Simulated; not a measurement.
# Calculations on AlHClF$_{3}$

**1. Relaxation**

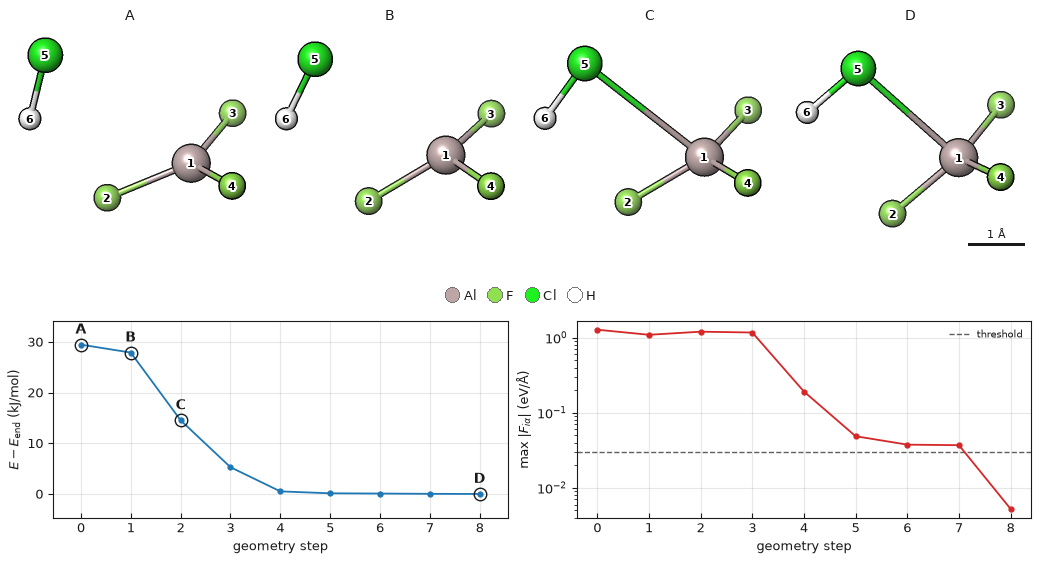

Frames of a relaxation of AlHClF3, marked on the history of the run. The picture is a ball-and-stick view, seen from a free direction.

The run was meant to prepare an end point of a later path (reaction) calculation, from a guessed geometry; whether the relaxed structure still is that end point isn't judged here.

The calculation used RHF/def2-SVP. (no spin polarisation; force threshold 0.03 eV/Å; at most 50 steps)

Describe the path.

Cl5 moves most after the best rigid fit: 0.65 Å. Largest moves by element: Cl 0.65 Å, F 0.34 Å, Al 0.25 Å, H 0.14 Å. Near-neighbour distances that change, for instance: Al1–Cl5 3.421 → 2.556 Å, Cl5–H6 1.323 → 1.281 Å, Al1–F2 1.666 → 1.648 Å, Al1–F3 1.627 → 1.639 Å. New bonds form, among them: Al1–Cl5 (3.42 → 2.56 Å). Bond angles that change, for instance: F3–Al1–F4 121.7° → 118.9°. After 8 geometry steps the energy has fallen by 29.5 kJ/mol. Largest force component: 1.3 eV/Å at the start, 0.0052 eV/Å at the end. Cost: 8.4 s on 1 thread of Intel(R) Xeon(R) 6975P-C (Granite Rapids) (shared host), peak memory 0.17 GiB. From step 0 to 1: Cl5 moves most (0.20 Å), energy −1.56 kJ/mol. From step 1 to 2: Cl5 moves most (0.19 Å), energy −13.4 kJ/mol. From step 2 to 8: Cl5 moves most (0.26 Å), energy −14.5 kJ/mol.

| step | E − E(0), kJ/mol | largest force component, eV/Å |
| --- | --- | --- |
| 0 | 0.00 | 1.2763 |
| 1 | -1.56 | 1.0922 |
| 2 | -14.93 | 1.2014 |
| 3 | -24.18 | 1.1710 |
| 4 | -28.95 | 0.1916 |
| 5 | -29.33 | 0.0487 |
| 6 | -29.38 | 0.0376 |
| 7 | -29.43 | 0.0370 |
| 8 | -29.46 | 0.0052 |

Limits of the set-up: Hartree-Fock leaves out electron correlation.

**2. Relaxation**

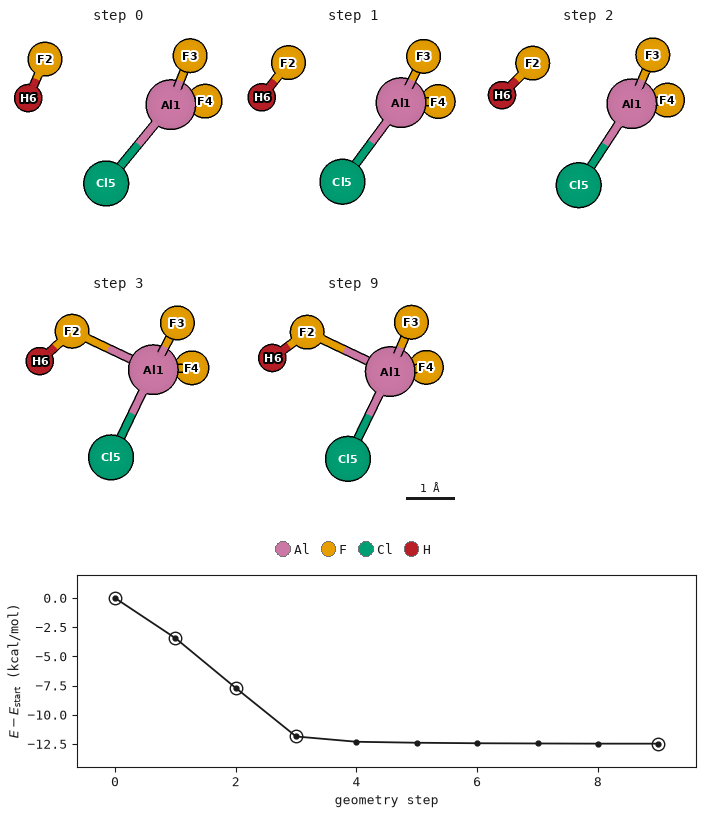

Frames of a relaxation of AlHClF3, marked on the history of the run. The picture is a ball-and-stick view, seen at a tilt.

The run was meant to prepare an end point of a later path (reaction) calculation, from a guessed geometry; whether the relaxed structure still is that end point isn't judged here.

All numbers below come from RHF/def2-SVP. (no spin polarisation; force threshold 0.03 eV/Å; at most 50 steps)

Describe the path.

After 9 geometry steps the energy has fallen by 12.5 kcal/mol. Largest force component: 1.2 eV/Å at the start, 0.013 eV/Å at the end. The largest move after the best rigid fit is that of F2, 0.59 Å. By element the largest moves are F 0.59 Å, Al 0.33 Å, H 0.26 Å, Cl 0.22 Å. Some distances before and after: Al1–F2 2.878 → 1.992 Å, Al1–Cl5 2.183 → 2.106 Å, Al1–F3 1.630 → 1.641 Å, F2–H6 0.912 → 0.917 Å. New bonds form, among them: Al1–F2 (2.88 → 1.99 Å). Among the angles between lasting bonds that change: F3–Al1–F4 121.5° → 119.0°. From step 0 to 1: F2 moves most (0.19 Å), energy −3.43 kcal/mol. From step 1 to 2: F2 moves most (0.20 Å), energy −4.27 kcal/mol. From step 2 to 3: F2 moves most (0.20 Å), energy −4.16 kcal/mol. From step 3 to 9: H6 moves most (0.09 Å), energy −0.62 kcal/mol.

| step | E − E(0), kcal/mol | largest force component, eV/Å |
| --- | --- | --- |
| 0 | 0.00 | 1.2414 |
| 1 | -3.43 | 1.5181 |
| 2 | -7.70 | 1.6065 |
| 3 | -11.85 | 0.7721 |
| 4 | -12.31 | 0.0897 |
| 5 | -12.39 | 0.0638 |
| 6 | -12.43 | 0.0783 |
| 7 | -12.45 | 0.0802 |
| 8 | -12.47 | 0.0534 |
| 9 | -12.47 | 0.0128 |

Limits of the set-up: the start holds two separate molecules, 2.6 Å apart at their closest, whose relative position is a soft coordinate and is computed without a dispersion correction; Hartree-Fock leaves out electron correlation.

**3. Path**

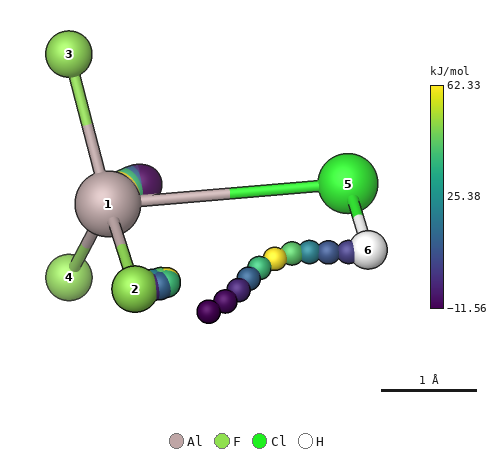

A search for the minimum-energy path of AlHClF₃ by the nudged elastic band. Images are numbered from 0 (start) to 10 (end). The start is drawn whole; smaller spheres mark the moving atoms (Al, F, H) in the later images, joined by lines and coloured by the energy of the image relative to the start. The picture is a ball-and-stick view, seen at a tilt.

Level of theory: RHF/def2-SVP. Set-up: 9 movable images; climbing image; force threshold 0.05 eV/Å; iteration limit 60; starting path through a guess of the saddle point.

Q: What moves, how far, and at what cost in energy?

A: A hydrogen atom shifts from one atom to another. Breaking: Cl5–H6 (1.28 → 1.51 at the top → 2.81 Å). Forming: F2–H6 (2.56 → 1.22 at the top → 0.92 Å). The highest point, image 5, lies 62.3 kJ/mol above the start and 73.9 kJ/mol above the end; the end is at −11.6 kJ/mol relative to the start. The band is converged. At the top, the vibrational analysis gives one imaginary mode (1304i cm⁻¹), as a transition state must have.

Limits of the set-up: Hartree-Fock leaves out electron correlation.
